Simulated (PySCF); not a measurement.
CH7NOSi

Input

```
{"job": {"kind": "nmr", "xc": "PBE0", "basis": "pcSseg-1"}, "charge": 0, "multiplicity": 1}
N     -1.176703     0.874343     0.006093
C     -0.729940    -0.516535    -0.108895
Si     1.179462    -0.526996    -0.024432
O      1.710363     0.741946    -0.885275
H     -0.964543     1.223681     0.935591
H     -2.183680     0.937523    -0.112304
H     -1.182701    -1.174100     0.645400
H     -1.065780    -0.882450    -1.081610
H      1.736472    -1.728524    -0.635534
H      1.601372    -0.376490     1.372580
H      1.081104     1.430272    -1.097658
```

Launched as:

```sh
OMP_NUM_THREADS=1 python probes_run.py task.json out
```

Geometry: GFN2-xTB.

These are results of PBE0/pcSseg-1, SCF density, gas phase, non-relativistic in PySCF, not measurements.

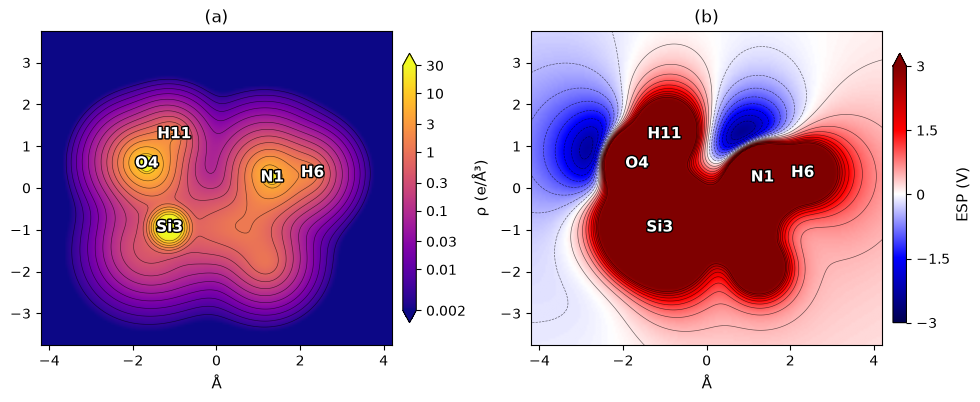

Figure 1. (a) electron density; (b) electrostatic potential on the plane of atoms Si3, O4 and H11.

### Read the bonding off the picture.

Atoms in the plane: N, Si, O and H. Si–O (1.62 Å): the density is about 1.2 e/Å³ at the midpoint. O–H (0.96 Å): the density is about 3.7 e/Å³ at the midpoint. N–H (1.02 Å): ρ at the midpoint is about 2.8 e/Å³. In this plane, outside the dense part of the molecule, the potential is most negative (−2.4 V) near N1.

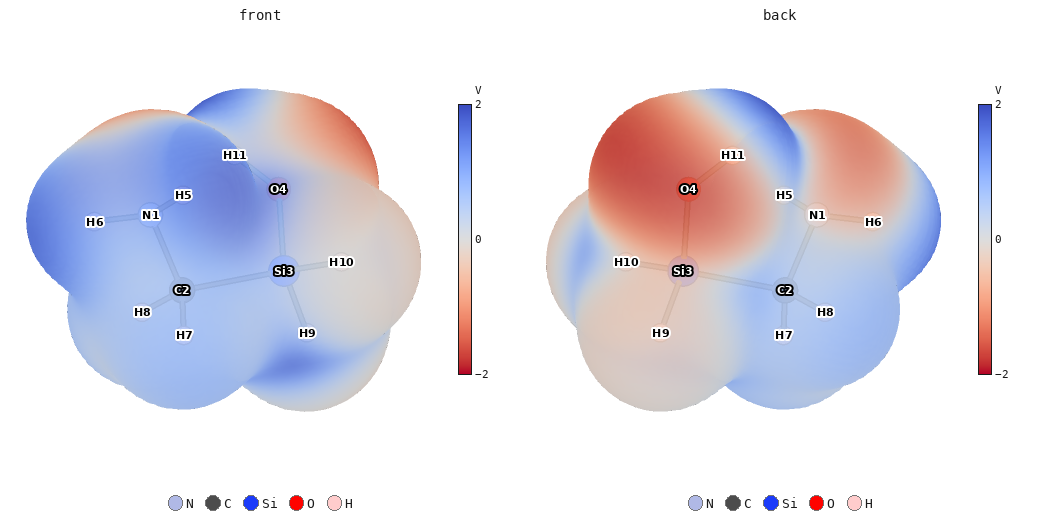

Figure 2. The molecular electrostatic potential painted on the density surface at 0.002 e/bohr³, seen from the front and from behind; the colour scale runs from red (negative) to blue (positive).

### Describe the electrostatic potential map.

The most negative region (about −1.7 V) lies over O4, the most positive (about +1.6 V) over H11. O4 is a likely acceptor of a hydrogen bond.

### How polar is the molecule by this calculation?

Its dipole moment is 2.79 D.

Cost: the PBE0/pcSseg-1 NMR shielding run behind this (11 atoms in its input) took 18 s on one thread of Arm Neoverse N1, with a peak memory of 0.5 GiB. The host was shared with other jobs.
